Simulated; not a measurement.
# C$_{2}$H$_{5}$NOZn (SMILES [CH3][Zn][O]C=N): what the fields show

The calculation's input:

```
crystal:
  periodic: [false, false, false]
  atoms:
    - {symbol: C, position_ang: [-1.731787, -1.318794, -0.779360]}
    - {symbol: Zn, position_ang: [-0.179068, -0.624045, 0.103916]}
    - {symbol: O, position_ang: [1.304170, -0.097921, 0.998949]}
    - {symbol: C, position_ang: [1.844255, 1.108110, 0.941085]}
    - {symbol: N, position_ang: [1.492800, 2.139560, 0.294869]}
    - {symbol: H, position_ang: [-2.593686, -1.293814, -0.110333]}
    - {symbol: H, position_ang: [-1.961338, -0.722148, -1.664027]}
    - {symbol: H, position_ang: [-1.562677, -2.350912, -1.091532]}
    - {symbol: H, position_ang: [2.737495, 1.183313, 1.568184]}
    - {symbol: H, position_ang: [0.649837, 1.976641, -0.261750]}
basis:
  gaussian: {orbitals: def2-TZVPP}
hamiltonian: {xc: pbe0, dispersion: d4}
output: {orbitals: {seedname: orbitals}}
```

Run with:

```sh
dft run in.yaml --threads 4 --pin off --events-out ev --progress --plain --max-ram 10444MiB
```

Geometry: PBE0-D4/def2-TZVP.

These are results of RKS PBE0-D4/def2-TZVPP, not measurements.

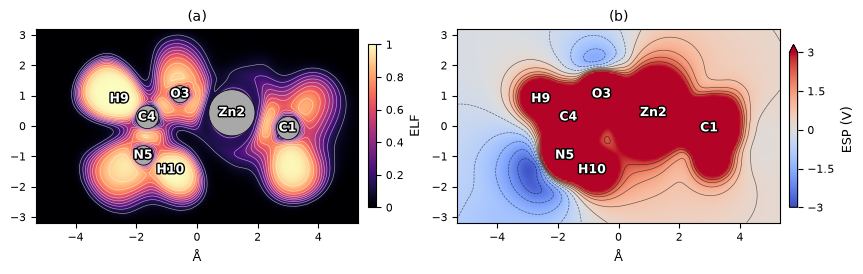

Figure 1. (a) electron localisation function; (b) molecular electrostatic potential on the plane of atoms O3, C4 and H9. Grey discs cover the atomic cores in the ELF map.

Describe what can be read from this map.

Atoms in the plane: C, Zn, O, N and H. C–N (1.27 Å): the ELF peaks at about 0.90 between the atoms: a short, multiple covalent bond. C–O (1.32 Å): the ELF peaks at about 0.90 between the atoms: a shared but strongly polarised pair. Zn–O (1.81 Å): the ELF peaks at about 0.85 in the valence shell of O, 0.6 Å from its nucleus, and is about 0.20 at the midpoint. C–Zn (1.92 Å): the ELF peaks at about 0.90 in the valence shell of C, 0.7 Å from its nucleus, and is about 0.45 at the midpoint. N–H (1.02 Å): the ELF climbs to about 1 towards the hydrogen, as it does in any bond to H: an ordinary covalent bond to hydrogen. The ELF also peaks beside N5 and O3, away from the bonds: lone-pair regions. In this plane, outside the dense part of the molecule, the potential is most negative (−2.9 V) near N5.

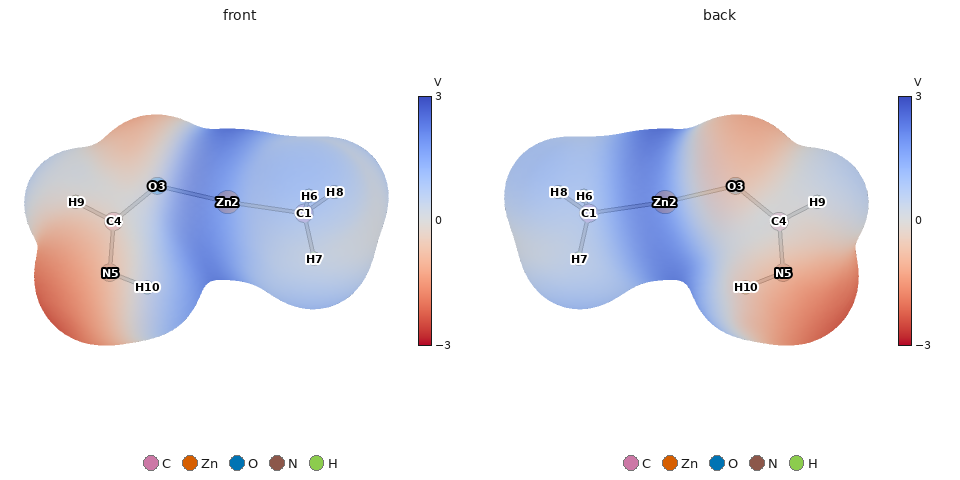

Figure 2. The electrostatic potential painted on the density surface at 0.002 e/bohr³, seen from the front and from behind; red is negative and blue positive.

Where is the surface potential most negative and most positive?

The most negative region (about −2.2 V, or −51 kcal/mol for a unit charge) lies over N5, the most positive (about +2.3 V, or +53 kcal/mol for a unit charge) over Zn2. N5 is a likely acceptor of a hydrogen bond.

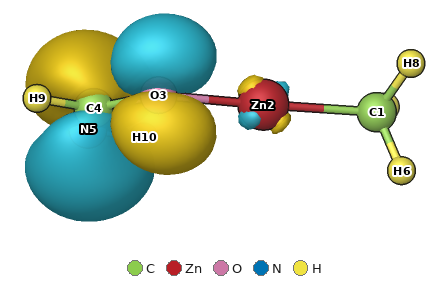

Figure 3. The HOMO at ±0.1 Å⁻³ᐟ² (yellow and cyan are the two phases), seen from one side.

What is the character of this orbital?

By Hirshfeld shares it lies mainly on N5 (about 45 %), O3 (about 30 %) and C4 (about 15 %). Its energy is −7.50 eV.

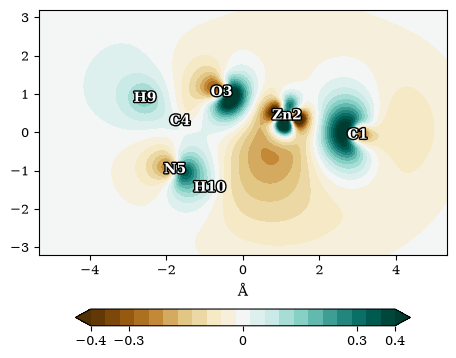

Figure 4. One frontier orbital on the plane of atoms O3, C4 and H9 (values in Å⁻³ᐟ²; the overall sign is arbitrary).

Which orbital is it: HOMO or LUMO?

The LUMO, at −0.63 eV. By Hirshfeld shares it lies mainly on Zn2 (about 50 %), C1 (about 15 %), H10 (about 5 %) and O3 (about 5 %).

A run of the PBE0-D4/def2-TZVPP single point behind this (10 atoms in its input) needed 5.5 s on 4 threads of Arm Neoverse V2. The host was shared with other jobs. The program was a development build.
